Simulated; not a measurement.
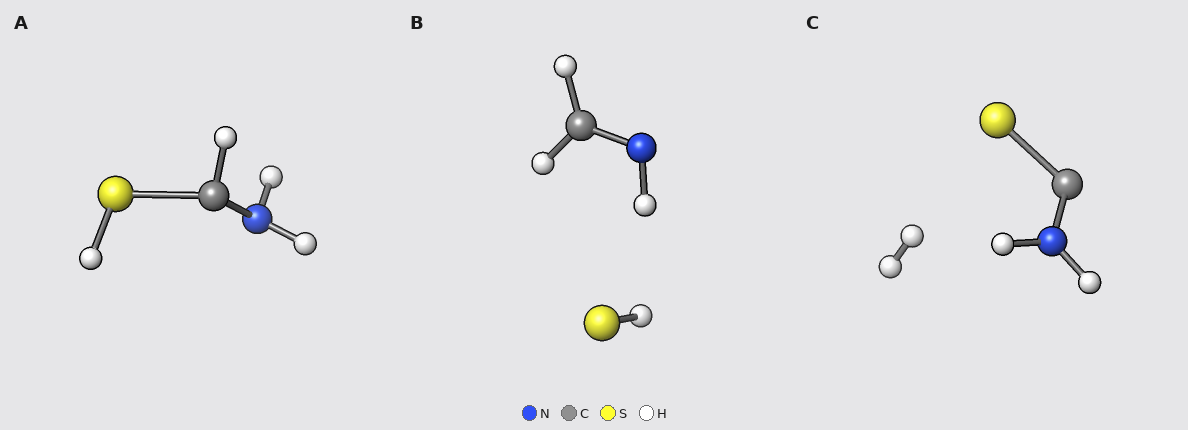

3 stationary structures of one formula. The species has charge −1 and is a spin singlet. Geometries: PBE0-D4/def2-TZVPD. Electronic energies: RHF-CCSD(T) (frozen core)/def2-TZVPPD, without zero-point energy. No frequency run is at hand to confirm each as a minimum. Each is one conformer, not always the lowest.

**Rank them by energy, lowest first.**

B is lowest (C1); C lies 41.1 kcal/mol above it (C1), A lies 46.6 kcal/mol above it (C1).

Time and hardware: 3 timed runs behind this (CCSD(T)/def2-TZVPPD; inputs of 7 atoms) took 53 to 60 s of wall time each, on 2 threads of Arm Neoverse V1. The hosts were shared, so the times are rough. The program was a development build.
